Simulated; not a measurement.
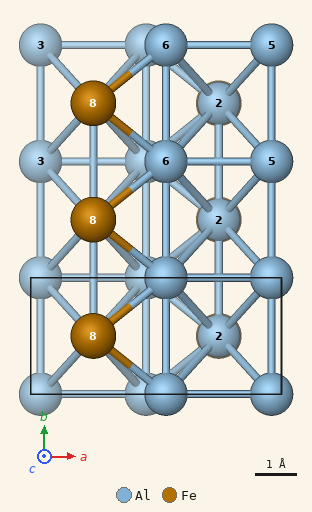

Starting structure of crystalline Al3Fe (a generated structure, set up in Pmma) (coarse preliminary run). Style: ball-and-stick. Shown: the cell of the calculation, repeated 1 × 3 × 1 with one cell outlined, along the c axis.

All numbers below come from an electronic-structure code, DFT PBE, scalar-relativistic, plane waves, PAW.

Input file:
```yaml
crystal:
  lattice:
    - [6.1802678434, 0.0, 0.0]
    - [0.0, 2.8664337606, 0.0]
    - [0.0, 0.0, 6.3063810808]
  atoms:
    - { symbol: Al, position: [0.25, 0.5, 0.5390661799] }
    - { symbol: Al, position: [0.75, 0.5, 0.4609338201] }
    - { symbol: Al, position: [0.0394884524, 0.0, 0.2064879153] }
    - { symbol: Al, position: [0.4605115476, 0.0, 0.2064879153] }
    - { symbol: Al, position: [0.9605115476, 0.0, 0.7935120847] }
    - { symbol: Al, position: [0.5394884524, 0.0, 0.7935120847] }
    - { symbol: Fe, position: [0.75, 0.5, 0.0626771706] }
    - { symbol: Fe, position: [0.25, 0.5, 0.9373228294] }
basis:
  ecutwfc: 420
kpoints:
  mp_grid: { grid: [4, 6, 4] }
hamiltonian:
  xc: pbe
scf:
  occupations: { method: gaussian, width: 0.1 }
  lower_state_search: "off"
output:
  forces: true
  stress: true
  eigenvalues: true
relax:
  adjacent_minimum: "off"
  f_tol: 0.04
  max_steps: 70
  cell: { stress_tol: 0.4 }
```

Run as
```bash
dft run input.yaml --threads 1 --pin off --max-ram 2560MiB --backend cpu --events-out ev --progress --plain --runs-dir out
```

**Where does the relaxation end?**

After 1 accepted move (2 points after the start) the energy has fallen by 4.0 meV per cell of the calculation. Largest force component: 0.028 eV/Å at the start, 0.028 eV/Å at the end. The pressure goes from −0.11 to −0.02 GPa. At 1 point the geometry stayed and the basis and grid were re-selected for the new cell (energy shift of less than 0.05 meV per cell of the calculation at most each time). The largest moves relative to the cell, 0.006 Å, are those of Al1 and Al2. Al2 goes along +c. Largest moves by element: Al 0.006 Å, Fe 0.004 Å. Cell: a 6.180 → 6.155 Å (−0.4 %), b 2.866 → 2.884 Å (+0.6 %), c 6.306 → 6.283 Å (−0.4 %). Volume −0.2 %. Some distances before and after: Al1–Al1 2.866 → 2.884 Å, Al1–Al3 2.854 → 2.844 Å, Al3–Al4 2.602 → 2.597 Å, Al1–Al5 2.798 → 2.794 Å. The space group stays Pmma (No. 51).

Step by step:

| step | E − E(0), meV/atom | largest force component, eV/Å | pressure, GPa | volume, Å³/atom | note |
| --- | --- | --- | --- | --- | --- |
| 0 | 0.00 | 0.0284 | -0.11 | 13.965 |  |
| 1 | -0.51 | 0.0284 | -0.02 | 13.942 |  |
| 2 | -0.50 | 0.0283 | -0.02 | 13.942 | same geometry, new basis |

Final geometry:

```
Al Fe
1.0
     6.15488    0.00000    0.00000
     0.00000    2.88410    0.00000
     0.00000    0.00000    6.28340
Al Fe
6 2
Cartesian
  1.5387 1.4420 3.3811
  4.6162 1.4420 2.9023
  0.2405 0.0000 1.3016
  2.8370 0.0000 1.3016
  5.9144 0.0000 4.9818
  3.3179 0.0000 4.9818
  4.6162 1.4420 0.3900
  1.5387 1.4420 5.8934
```

Limits of the set-up: an element that often carries a moment was run without spin polarisation.

Time and hardware: the PBE cell relaxation behind this (8 atoms in its input) took 48 s (wall time) on one thread of Intel Xeon at 2.5 GHz (Skylake/Cascade Lake), with a peak memory of 0.45 GiB. The host was shared with other jobs. The program was a development build.
